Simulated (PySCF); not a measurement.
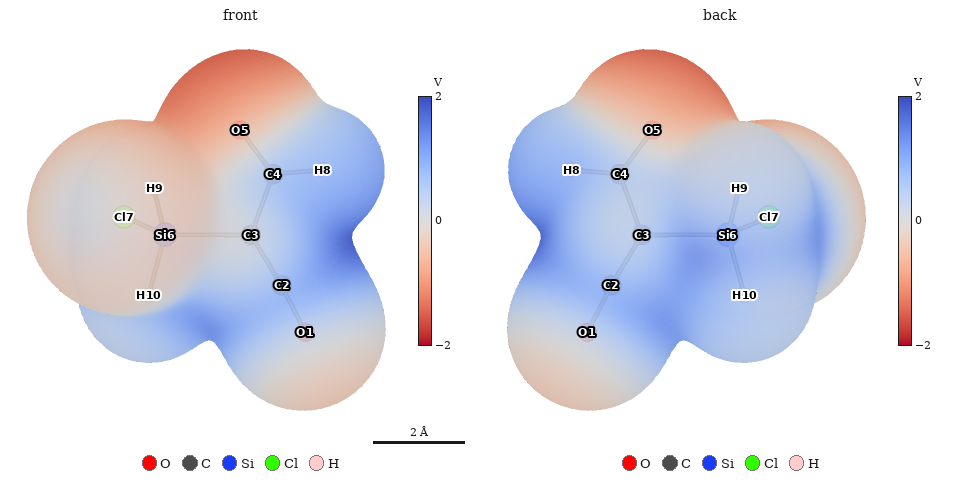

Figure 1: C$_{3}$H$_{3}$ClO$_{2}$Si (SMILES O=C=C(C=O)[SiH2]Cl). The electrostatic potential painted on the density surface at 0.001 e/bohr³, seen from the front and from behind; the colour scale runs from red (negative) to blue (positive).

Geometry: GFN2-xTB.

Computed with PBE0/pcSseg-1, SCF density, gas phase, non-relativistic (PySCF).

Input file:

```
{"job": {"kind": "nmr", "xc": "PBE0", "basis": "pcSseg-1"}, "charge": 0, "multiplicity": 1}
O      2.397171    -1.382930    -0.892337
C      1.549868    -0.666843    -0.561563
C      0.538731     0.053209    -0.192174
C      0.498016     1.473886     0.046958
O     -0.511114     2.045374     0.385166
Si    -1.174918    -0.741566     0.130304
Cl    -1.471182    -0.752224     2.103593
H      1.447562     2.014712    -0.097130
H     -2.147605     0.073533    -0.576470
H     -1.117648    -2.112497    -0.368876
```

Run with:

```sh
OMP_NUM_THREADS=1 python probes_run.py task.json out
```

**Describe the electrostatic potential map.**

The most negative region (about −1.4 V) lies over O5, the most positive (about +1.7 V) over C2. O5 is a likely acceptor of a hydrogen bond.

**What dipole moment does the calculation give?**

Its dipole moment is 2.20 D.

The PBE0/pcSseg-1 NMR shielding run behind this (10 atoms in its input) took 37 s of wall time on one thread of Arm Neoverse N1, with a peak memory of 0.7 GiB. The host was shared, so the time is rough.
